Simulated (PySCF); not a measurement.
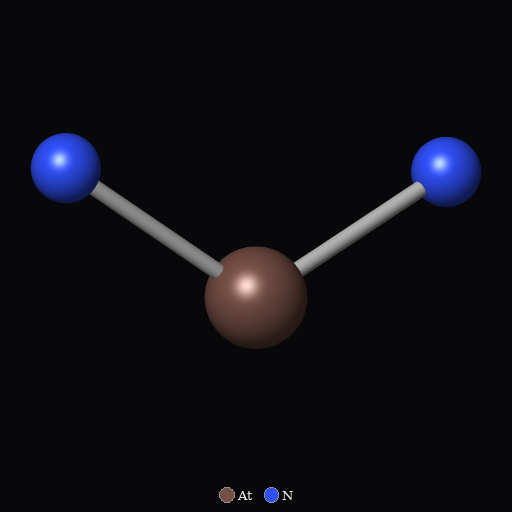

Charge −1, singlet. Sticks follow a distance rule. Harmonic vibrations computed with RKS-based PBE0, At def2-TZVPD with ECP60, N def2-TZVPD; scalar-relativistic core potentials; density fitting (PySCF 2.14.0) at a stationary point of the same level.

> How many imaginary frequencies does it have?

A minimum: no imaginary frequency, and the lowest mode lies at 233 cm⁻¹.

> How many vibrational modes are there, and where do they lie?

3 modes: 233, 710, 714 cm⁻¹.

The PySCF run behind this (3 atoms in its input) took 20 s of wall time on 4 threads (processor not recorded).
